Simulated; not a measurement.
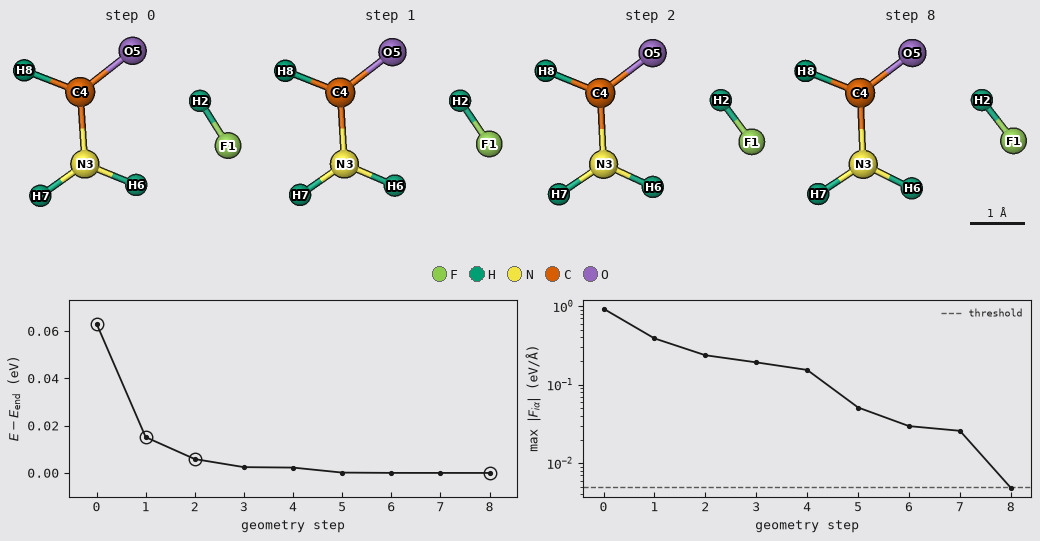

Frames of a relaxation of CH4FNO, marked on the history of the run. Style: ball-and-stick. Shown face on.

Computed with RKS PBE0-D4/def2-TZVP. Set-up: force threshold 0.005 eV/Å; at most 200 steps.

What happens along the run?

After 8 geometry steps the energy has fallen by 0.063 eV. Largest force component: 0.93 eV/Å at the start, 0.0048 eV/Å at the end. The atom that moves furthest after the best rigid fit is F1 (0.13 Å). Largest moves by element: F 0.13 Å, H 0.10 Å, O 0.04 Å, N 0.03 Å, C 0.02 Å. Among the contacts that change: N3–H6 1.036 → 1.013 Å, C4–H8 1.121 → 1.100 Å, F1–H2 0.985 → 0.964 Å, C4–O5 1.241 → 1.223 Å. Bond angles that change, for instance: C4–N3–H6 116.0° → 118.9°, H6–N3–H7 122.3° → 120.3°. From step 0 to 1: F1 moves most (0.04 Å), energy −0.048 eV. From step 1 to 2: F1 moves most (0.06 Å), energy −0.009 eV. From step 2 to 8: F1 moves most (0.04 Å), energy −0.006 eV.

```json
{"step": "0", "E − E(0), eV": "0.0000", "largest force component, eV/Å": "0.9297"}
{"step": "1", "E − E(0), eV": "-0.0480", "largest force component, eV/Å": "0.3890"}
{"step": "2", "E − E(0), eV": "-0.0573", "largest force component, eV/Å": "0.2373"}
{"step": "3", "E − E(0), eV": "-0.0607", "largest force component, eV/Å": "0.1925"}
{"step": "4", "E − E(0), eV": "-0.0609", "largest force component, eV/Å": "0.1541"}
{"step": "5", "E − E(0), eV": "-0.0630", "largest force component, eV/Å": "0.0512"}
{"step": "6", "E − E(0), eV": "-0.0631", "largest force component, eV/Å": "0.0296"}
{"step": "7", "E − E(0), eV": "-0.0631", "largest force component, eV/Å": "0.0258"}
{"step": "8", "E − E(0), eV": "-0.0631", "largest force component, eV/Å": "0.0048"}
```

Cost: the PBE0-D4/def2-TZVP relaxation behind this (8 atoms in its input) took 12 s (wall time) on 4 threads of Arm Neoverse V2. Launch command: `dft run in.yaml --threads 4 --pin off --events-out ev --progress --plain --max-ram 9574MiB`. The host was shared, so the time is rough. The program was a development build.
